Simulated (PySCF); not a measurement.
Localise calculation, with input and output: ZnNH3O

- system: ZnNH3O, SMILES [NH2][Zn][OH]
- method: HF/6-31G*, RHF (PySCF 2.14.0)

The geometry comes from this level: PBE0-D4/def2-TZVP.

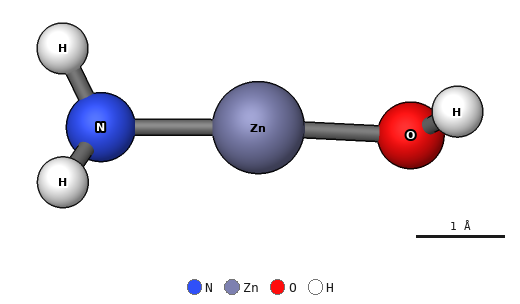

The input geometry (ball-and-stick view, seen at a tilt). Sticks mark near contacts. Bond lengths as drawn: H–N 1.01 Å, H–O 0.96 Å, N–Zn 1.81 Å and O–Zn 1.77 Å.

Results in brief:

| quantity | value |
| --- | --- |
| outcome | converged |
| total energy | −1908.561965 hartree |
| basis functions | 75 |
| HOMO | −10.16 eV |
| LUMO | 2.03 eV |
| dipole moment | 3.15 D |
| hardware | 1 thread of Arm Neoverse V2, 24 GiB of memory available, shared host |
| wall time | 1.4 s |
| peak memory | 0.15 GiB |

The input (run.py):
```python
import numpy
from pyscf import gto, lo

mol = gto.Mole()
mol.atom = '''
N   -1.026300   0.100300  -1.006000
Zn   0.320200  -0.226600   0.158100
O    1.674700  -0.755000   1.169800
H   -0.917100   0.915100  -1.594000
H   -1.957200   0.126500  -0.612900
H    1.905600  -0.160300   1.884900
'''
mol.verbose = 3
mol.basis = '6-31g*'
mol.cart = True
mol.max_memory = 1860
mol.build()

myscf = mol.RHF()
myscf.kernel()
if not myscf.converged:
    myscf = myscf.newton().run(myscf.mo_coeff, myscf.mo_occ)

energy = myscf.e_tot
print(f'total energy: {energy:.8f} hartree')
occ = myscf.mo_coeff[:, 0:mol.nelec[0]]
loc = lo.cholesky_mos(occ)
r1 = numpy.einsum('xij,ip,jp->px', mol.intor('int1e_r'), loc, loc)
spread = numpy.einsum('ij,ip,jp->p', mol.intor('int1e_r2'), loc, loc) - (r1 ** 2).sum(1)
centres = r1 * 0.529177
print('orbital  centre (A)  spread (bohr^2)')
for i, (c, s) in enumerate(zip(centres, spread), 1):
    print('%3d %9.4f %9.4f %9.4f %9.4f' % (i, *c, s))
```

Launch command:
```bash
OMP_NUM_THREADS=1 python run.py
```

Log:
```
converged SCF energy = -1908.56196495527
total energy: -1908.56196496 hartree
orbital  centre (A)  spread (bohr^2)
  1    0.3199   -0.2265    0.1578    0.1350
  2    0.3223   -0.2267    0.1584    0.6848
  3    0.3208   -0.2280    0.1589    0.6649
  4    0.3192   -0.2270    0.1574    0.6391
  5    0.3162   -0.2254    0.1549    0.7153
  6    1.6747   -0.7565    1.1686    0.1200
  7   -1.0253    0.0990   -1.0060    0.1569
  8    0.3202   -0.2266    0.1581    0.0481
  9    0.3202   -0.2266    0.1581    0.0481
 10    0.3202   -0.2266    0.1581    0.0481
 11    0.3202   -0.2266    0.1581    0.0040
 12    0.3199   -0.2223    0.1593    0.9635
 13    0.3220   -0.2250    0.1592    0.9932
 14    0.3164   -0.2265    0.1561    1.1366
 15    1.5659   -0.7094    1.1470    3.0460
 16    1.6571   -0.6834    1.2112    2.9171
 17    1.6749   -0.6219    1.2125    3.0209
 18   -0.8595   -0.1102   -0.9958    2.4675
 19    1.6521   -0.7181    1.1726    1.9881
 20   -0.9808    0.2001   -0.8841    4.1749
 21   -0.9706    0.4416   -1.1240    3.3530
 22    0.3173   -0.2267    0.1582    0.9611
 23   -1.3134    0.1095   -0.8409    3.6447
 24    0.3209   -0.2243    0.1590    1.0537
```

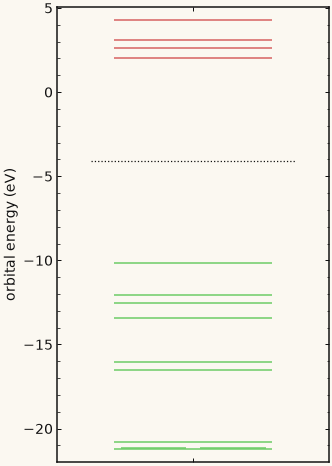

Orbital energies near the frontier; the dotted line parts filled from empty levels, and levels within 0.02 eV of each other stand side by side. Highest filled −10.16 eV, lowest empty 2.03 eV, 12.19 eV apart.
